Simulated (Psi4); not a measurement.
# Run report: CH$_{3}$AlFI, single-point calculation

- system: CH$_{3}$AlFI, SMILES [CH3][Al]([F])[I]
- method: wB97X-D/def2-SVPD, RKS, core potentials def2 (Psi4 1.11)

The geometry comes from this level: PBE0-D4/def2-TZVP.

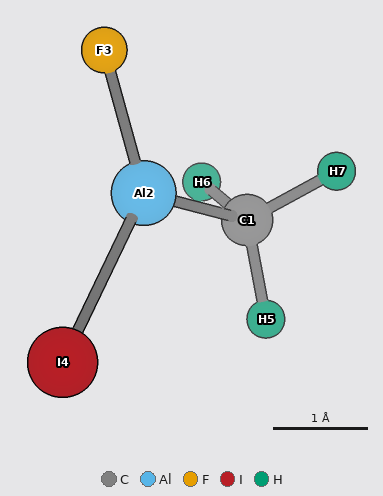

*The structure as given in the input (ball-and-stick view, seen at a tilt; atoms are numbered from 1 in the order of the input). Sticks mark near contacts.*

**The input (run.py)**
```python
import psi4

psi4.set_memory(1600000000)
psi4.set_num_threads(1)
psi4.core.set_output_file('output.dat', False)

mol = psi4.geometry("""
C      0.061300     0.967900    -0.030400
Al     0.088900    -0.956600     0.111700
F      1.250900    -1.703100     1.007900
I     -1.540900    -2.444500    -0.982900
H     -0.759500     1.317400    -0.658500
H     -0.041800     1.420200     0.960100
H      1.002400     1.330900    -0.453600
units angstrom
symmetry c1
""")

psi4.set_options(dict(basis='def2-SVPD', scf_type='df', guess='huckel'))

E, wfn = psi4.energy('wb97x-d', molecule=mol, return_wfn=True)
print(f'wb97x-d energy: {E:.10f} Eh')
```

Launch command:
```bash
python run.py
```

**What the program printed**
```
=> Loading Basis Set <=

    Name: DEF2-SVPD
    Role: ORBITAL
    Keyword: BASIS

    !!!  WARNING: ECP capability is in beta. Please check occupations closely.  !!!

   => WB97X-D: Empirical Dispersion <=

    Chai and Head-Gordon Dispersion Correction

        s6 =       1.000000

         ---------------------------------------------------------
                                   SCF
                              RKS Reference
                        1 Threads,   1525 MiB Core
         ---------------------------------------------------------

  ==> Geometry <==

    Molecular point group: c1
    Full point group: C1

    Geometry (in Angstrom), charge = 0, multiplicity = 1:

       Center              X                  Y                   Z               Mass
    ------------   -----------------  -----------------  -----------------  -----------------
         C            0.957723598924     2.844721500470     0.518220215750    12.000000000000
         AL           0.985323598924     0.920221500470     0.660320215750    26.981538530000
         F            2.147323598924     0.173721500470     1.556520215750    18.998403162730
         I           -0.644476401076    -0.567678499530    -0.434279784250   126.904471900000
         H            0.136923598924     3.194221500470    -0.109879784250     1.007825032230
         H            0.854623598924     3.297021500470     1.508720215750     1.007825032230
         H            1.898823598924     3.207721500470     0.095020215750     1.007825032230

  Running in c1 symmetry.

  Rotational constants: A =      0.19717  B =      0.04457  C =      0.03660 [cm^-1]
  Rotational constants: A =   5910.88297  B =   1336.05079  C =   1097.11892 [MHz]
  Nuclear repulsion =  223.349881358782824

  Charge       = 0
  Multiplicity = 1
  Electrons    = 56
  Nalpha       = 28
  Nbeta        = 28

  ==> Algorithm <==

  SCF Algorithm Type is DF.
  DIIS enabled.
  MOM disabled.
  Fractional occupation disabled.
  Guess Type is HUCKEL.
  Energy threshold   = 1.00e-06
  Density threshold  = 1.00e-06
  Integral threshold = 1.00e-12

  ==> Primary Basis <==

  Basis Set: DEF2-SVPD
    Blend: DEF2-SVPD
    Number of shells: 52
    Number of basis functions: 126
    Number of Cartesian functions: 135
    Spherical Harmonics?: true
    Max angular momentum: 2

  Core potential: DEF2-SVPD
    Number of shells: 4
    Number of ECP primitives: 29
    Number of ECP core electrons: 28
    Max angular momentum: 3

  ==> DFT Potential <==

   => LibXC <=

    Version 7.1.2

   => Composite Functional: WB97X-D <=

    wB97X-D Hyb-GGA Exchange-Correlation Functional

    Deriv               =              1
    GGA                 =           TRUE
    Meta                =          FALSE

    Exchange Hybrid     =           TRUE
    MP2 Hybrid          =          FALSE

   => Exchange-Correlation Functionals <=

    1.0000   wB97X-D range-separated functional

   => Exact (HF) Exchange <=

    0.7780            HF,LR [omega = 0.2000]
    0.2220               HF

   => LibXC Density Thresholds  <==

    XC_HYB_GGA_XC_WB97X_D:  1.00E-14

   => Molecular Quadrature <=

    Radial Scheme          =       TREUTLER
    Pruning Scheme         =           NONE
    Nuclear Scheme         =       TREUTLER

    Blocking Scheme        =         OCTREE
    BS radius alpha        =              1
    Pruning alpha          =              1
    Radial Points          =             75
    Spherical Points       =            302
    Total Points           =         152552
    Total Blocks           =           1232
    Max Points             =            256
    Max Functions          =            124
    Weights Tolerance      =       1.00E-15

   => Loading Basis Set <=

    Name: (DEF2-SVPD AUX)
    Role: JKFIT
    Keyword: DF_BASIS_SCF

  ==> Integral Setup <==

  DFHelper Memory: AOs need 0.198 GiB; user supplied 0.666 GiB.
  SCF_SUBTYPE=INCORE selected. In-core MEM_DF algorithm will be used.
  Using in-core AOs.

  ==> MemDFJK: Density-Fitted J/K Matrices <==

    J tasked:                   Yes
    K tasked:                   Yes
    wK tasked:                  Yes
    Omega:                2.000E-01
    Memory [MiB]:               682
    Algorithm:                 Core
    Schwarz Cutoff:           1E-12
    Mask sparsity (%):       1.9904
    Fitting Condition:        1E-10

   => Auxiliary Basis Set <=

  Basis Set: (DEF2-SVPD AUX)
    Blend: DEF2-UNIVERSAL-JKFIT
    Number of shells: 152
    Number of basis functions: 552
    Number of Cartesian functions: 706
    Spherical Harmonics?: true
    Max angular momentum: 5

  Cached 100.0% of DFT collocation blocks in 0.452 [GiB].

  Minimum eigenvalue in the overlap matrix is 5.0785953491E-04.
  Reciprocal condition number of the overlap matrix is 6.1198101341E-05.
    Using symmetric orthogonalization.

  ==> Pre-Iterations <==

   -------------------------------------------------------
    Irrep   Nso     Nmo     Nalpha   Nbeta   Ndocc  Nsocc
   -------------------------------------------------------
     A        126     126      28      28      28       0
   -------------------------------------------------------
    Total     126     126      28      28      28       0
   -------------------------------------------------------

  ==> Iterations <==

                           Total Energy        Delta E     RMS |[F,P]|

   @DF-RKS iter   1:  -678.97003817889981   -6.78970e+02   1.35004e-02 ADIIS/DIIS
   @DF-RKS iter   2:  -679.50961788885024   -5.39580e-01   6.49430e-03 ADIIS/DIIS
   @DF-RKS iter   3:  -679.79895366497578   -2.89336e-01   3.15647e-03 ADIIS/DIIS
   @DF-RKS iter   4:  -679.87804786396339   -7.90942e-02   5.80965e-04 ADIIS/DIIS
   @DF-RKS iter   5:  -679.87987081952690   -1.82296e-03   2.69530e-04 ADIIS/DIIS
   @DF-RKS iter   6:  -679.88035458213085   -4.83763e-04   3.39130e-05 DIIS
   @DF-RKS iter   7:  -679.88037741552898   -2.28334e-05   1.58836e-05 DIIS
   @DF-RKS iter   8:  -679.88038118240934   -3.76688e-06   3.11750e-06 DIIS
   @DF-RKS iter   9:  -679.88038167034529   -4.87936e-07   7.96217e-07 DIIS
  Energy and wave function converged.

  ==> Post-Iterations <==

   Electrons on quadrature grid:
      Ntotal   =   55.9999698927 ; deviation = -3.011e-05

    Orbital Energies [Eh]
    ---------------------

    Doubly Occupied:

       1A    -56.233140     2A    -24.794672     3A    -10.297732
       4A     -6.961170     5A     -4.979136     6A     -4.972152
       7A     -4.970751     8A     -4.298779     9A     -2.844748
      10A     -2.840332    11A     -2.836889    12A     -2.014859
      13A     -2.012756    14A     -2.011560    15A     -2.005450
      16A     -2.005405    17A     -1.237277    18A     -0.797913
      19A     -0.787640    20A     -0.563345    21A     -0.514702
      22A     -0.512962    23A     -0.498915    24A     -0.498830
      25A     -0.455354    26A     -0.392286    27A     -0.361717
      28A     -0.354438

    Virtual:

      29A      0.020800    30A      0.026201    31A      0.069936
      32A      0.078239    33A      0.083990    34A      0.086547
      35A      0.103606    36A      0.107492    37A      0.129740
      38A      0.134780    39A      0.151886    40A      0.160431
      41A      0.172999    42A      0.179239    43A      0.189253
      44A      0.196551    45A      0.217036    46A      0.218407
      47A      0.247027    48A      0.255451    49A      0.261643
      50A      0.262352    51A      0.278606    52A      0.294561
      53A      0.303444    54A      0.338237    55A      0.352511
      56A      0.370941    57A      0.371485    58A      0.391724
      59A      0.395256    60A      0.397587    61A      0.410870
      62A      0.419625    63A      0.429421    64A      0.434317
      65A      0.440081    66A      0.475895    67A      0.476981
      68A      0.504277    69A      0.509487    70A      0.537046
      71A      0.554746    72A      0.574810    73A      0.600594
      74A      0.622953    75A      0.652604    76A      0.663082
      77A      0.680019    78A      0.694753    79A      0.698057
      80A      0.725302    81A      0.728168    82A      0.754017
      83A      0.761568    84A      0.769126    85A      0.805648
      86A      0.832799    87A      0.838538    88A      0.906050
      89A      0.918866    90A      0.960151    91A      0.961829
      92A      1.003262    93A      1.022644    94A      1.034905
      95A      1.054308    96A      1.089586    97A      1.117145
      98A      1.185416    99A      1.200439   100A      1.565087
     101A      1.617289   102A      1.620525   103A      1.678000
     104A      1.744703   105A      1.947161   106A      1.958097
     107A      1.976544   108A      2.060353   109A      2.084951
     110A      2.129470   111A      2.295235   112A      2.407200
     113A      2.581280   114A      2.605347   115A      2.854962
     116A      3.150191   117A      3.158771   118A      3.426181
     119A      3.436597   120A      3.440509   121A      3.495362
     122A      3.598125   123A     19.107926   124A     19.317243
     125A     19.646625   126A     56.921398

    Final Occupation by Irrep:
              A
    DOCC [    28 ]
    NA   [    28 ]
    NB   [    28 ]

  @DF-RKS Final Energy:  -679.88038167034529

   => Energetics <=

    Nuclear Repulsion Energy =            223.3498813587828238
    One-Electron Energy =               -1492.7559597845106509
    Two-Electron Energy =                 630.3872032268537851
    DFT Exchange-Correlation Energy =     -40.8592673366066848
    Empirical Dispersion Energy =          -0.0022391348645163
    VV10 Nonlocal Energy =                  0.0000000000000000
    Total Energy =                       -679.8803816703452867

Computation Completed

Properties will be evaluated at   0.000000,   0.000000,   0.000000 [a0]

Properties computed using the SCF density matrix

 Multipole Moments:

 ------------------------------------------------------------------------------------
     Multipole            Electronic (a.u.)      Nuclear  (a.u.)        Total (a.u.)
 ------------------------------------------------------------------------------------

 L = 1.  Multiply by 2.5417464519 to convert [e a0] to [Debye]
 Dipole X            :        -46.7429197           46.6004980           -0.1424217
 Dipole Y            :        -48.5388762           49.3250720            0.7861958
 Dipole Z            :        -31.0308553           30.8762958           -0.1545595
 Magnitude           :                                                    0.8138037

 ------------------------------------------------------------------------------------

	total time  =          7 seconds =       0.12 minutes
```

**Standard output**
```
wb97x-d energy: -679.8803816703 Eh
```

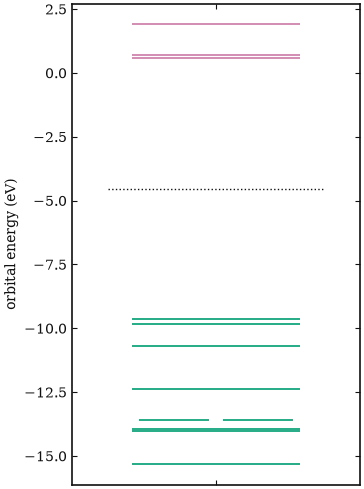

*Orbital energies near the frontier; the dotted line parts filled from empty levels, and levels within 0.02 eV of each other stand side by side.*

Highest filled −9.64 eV, lowest empty 0.57 eV, 10.21 eV apart.

**Results in brief**

```csv
quantity,value
outcome,converged
total energy,−679.880382 hartree
dispersion energy,−0.002239 hartree
basis functions,126
HOMO,−9.64 eV
LUMO,0.57 eV
dipole moment,2.07 D
hardware,"1 thread of Intel Xeon @ 2.90GHz (Ice Lake), 16 GiB of memory available, shared host"
wall time,8.4 s
peak memory,0.89 GiB
```
